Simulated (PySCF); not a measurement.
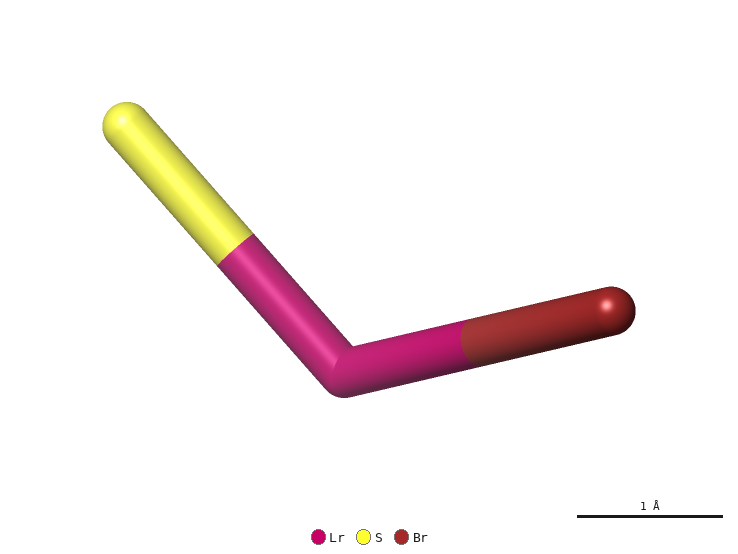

Stick drawing of a structure. Every bond is drawn as one stick, whatever its order.

Charge 0, singlet. Computed geometry: PBE0/RSC97/def2-TZVP with core potentials optimisation.

What is the molecular formula?

Answer. LrSBr, 3 atoms: 1 lawrencium, 1 sulfur and 1 bromine.

Which point group does it belong to?

Answer. Cs.

How many bonds of each kind are drawn?

Answer. 1 Lr–S, 1 Br–Lr. Sticks follow a distance rule.

More results for the same structure follow; atom numbers are the same in all pictures, views and colours differ.

### Electronic properties

Method: RKS-based PBE0, Lr Stuttgart RSC 1997 with ECP60, S def2-TZVP, Br def2-TZVP; scalar-relativistic core potentials; density fitting (PySCF 2.14.0).

Predict the main results.

- dipole moment: 7.14 D
- HOMO energy (Kohn–Sham orbital): −6.48 eV
- LUMO energy (Kohn–Sham orbital): −3.33 eV
- HOMO–LUMO gap: 3.15 eV
- mean static polarisability: 88.3 bohr³
- ideal-gas entropy at 298 K (rigid rotor, harmonic): 330.6 J/(mol K)
- harmonic zero-point energy: 4.5 kJ/mol

### Charges

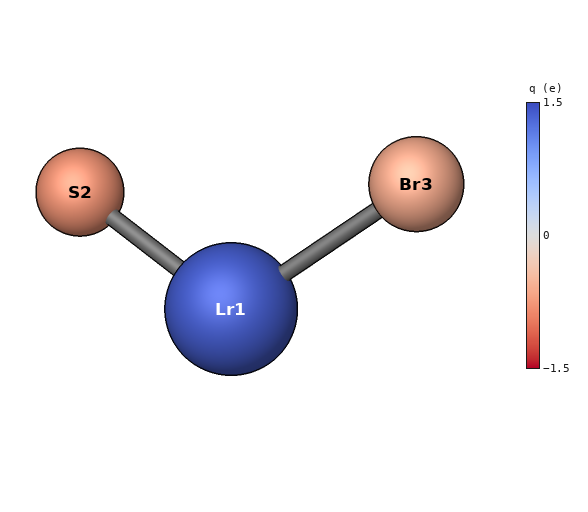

Atoms are coloured by their atomic polar tensor charges. Method: RKS-based PBE0, Lr Stuttgart RSC 1997 with ECP60, S def2-TZVP, Br def2-TZVP; scalar-relativistic core potentials; density fitting (PySCF 2.14.0).

Give the atomic polar tensor charges atom by atom.

```tsv
atom	value (e)
Lr1	1.35
S2	−0.76
Br3	−0.59
```

### Vibrations

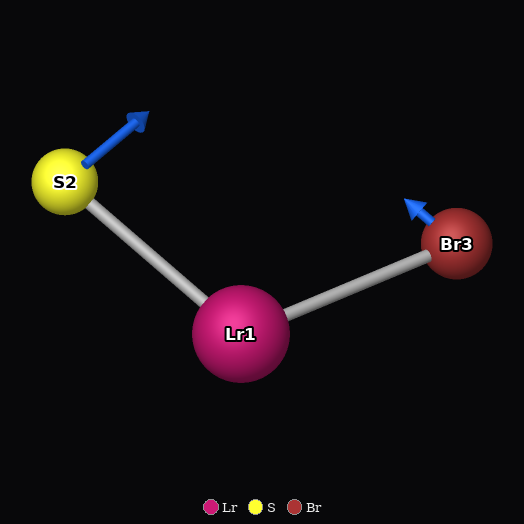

The arrows show one normal mode. Harmonic vibrations computed with RKS-based PBE0, Lr Stuttgart RSC 1997 with ECP60, S def2-TZVP, Br def2-TZVP; scalar-relativistic core potentials; density fitting (PySCF 2.14.0) at a stationary point of the same level.

Describe the motion.

Answer. Mostly Br–Lr–S bending.

Estimate its harmonic wavenumber.

Answer. 83 cm⁻¹, symmetry a' in Cs, infrared intensity 6.0 km/mol; it is mode 1 of 3 counted from the lowest.

### Bond orders

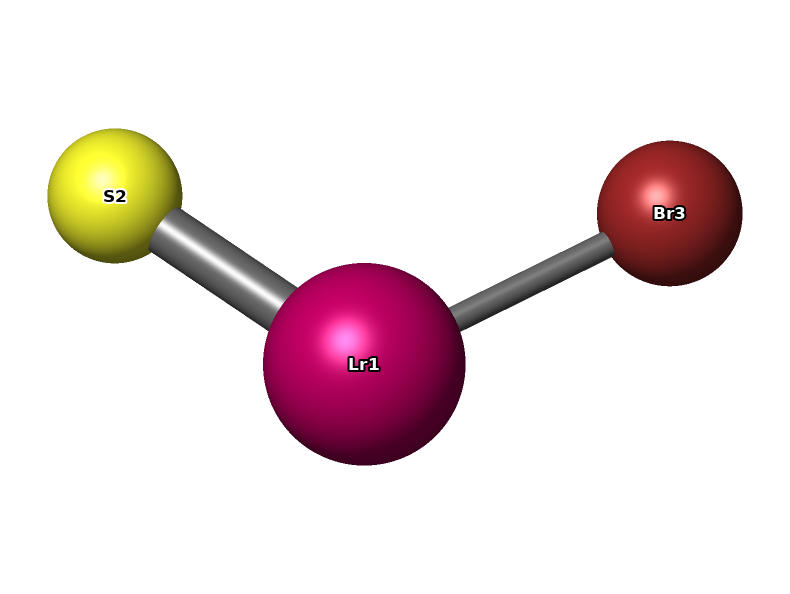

The thickness of each stick grows with its Mayer bond order. Method: PBE0/RSC97/def2-TZVP, core potentials on Lr (PySCF 2.14.0).

List the Mayer bond orders of Lr1–S2, Lr1–Br3.

| bond | Mayer order | length (Å) |
| --- | --- | --- |
| Lr1–S2 | 2.22 | 2.286 |
| Lr1–Br3 | 0.98 | 2.578 |

The search tried a few shapes and spins; others may lie lower.

The PySCF run behind this (3 atoms in its input) took 2.7 min of wall time on 8 threads (processor not recorded).
